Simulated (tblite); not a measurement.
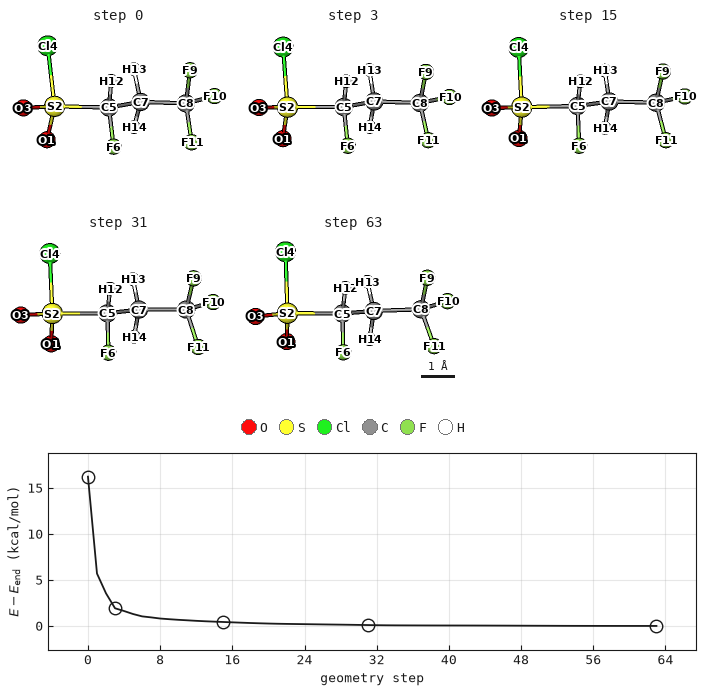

Frames of a relaxation of C3H3ClF4O2S, marked on the history of the run. The picture is a ball-and-stick view, seen from a free direction.

All numbers below come from GFN2-xTB geometry optimisation, gas phase (tblite). 

### Describe the path.

Over 63 geometry steps the energy falls by 16.2 kcal/mol. F11 moves most after the best rigid fit: 0.28 Å. By element the largest moves are F 0.28 Å, O 0.24 Å, H 0.23 Å, Cl 0.16 Å, C 0.10 Å, S 0.07 Å. Near-neighbour distances that change, for instance: O1–S2 1.485 → 1.421 Å, S2–C5 1.791 → 1.846 Å, C8–F9 1.390 → 1.340 Å, S2–Cl4 2.074 → 2.029 Å. Bond angles that change, for instance: F10–C8–F11 114.2° → 107.2°, O1–S2–O3 114.3° → 120.7°, C8–C7–H14 114.1° → 108.6°. From step 0 to 3: F11 moves most (0.09 Å), energy −14.3 kcal/mol. From step 3 to 15: F6 moves most (0.11 Å), energy −1.49 kcal/mol. From step 15 to 31: O1 moves most (0.10 Å), energy −0.33 kcal/mol. From step 31 to 63: Cl4 moves most (0.12 Å), energy −0.10 kcal/mol.

Cost: the GFN2-xTB geometry optimisation behind this (14 atoms in its input) needed 0.55 s (wall time) on one thread of Arm Neoverse V1, with a peak memory of 0.18 GiB. The host was shared with other jobs, which can slow a run.
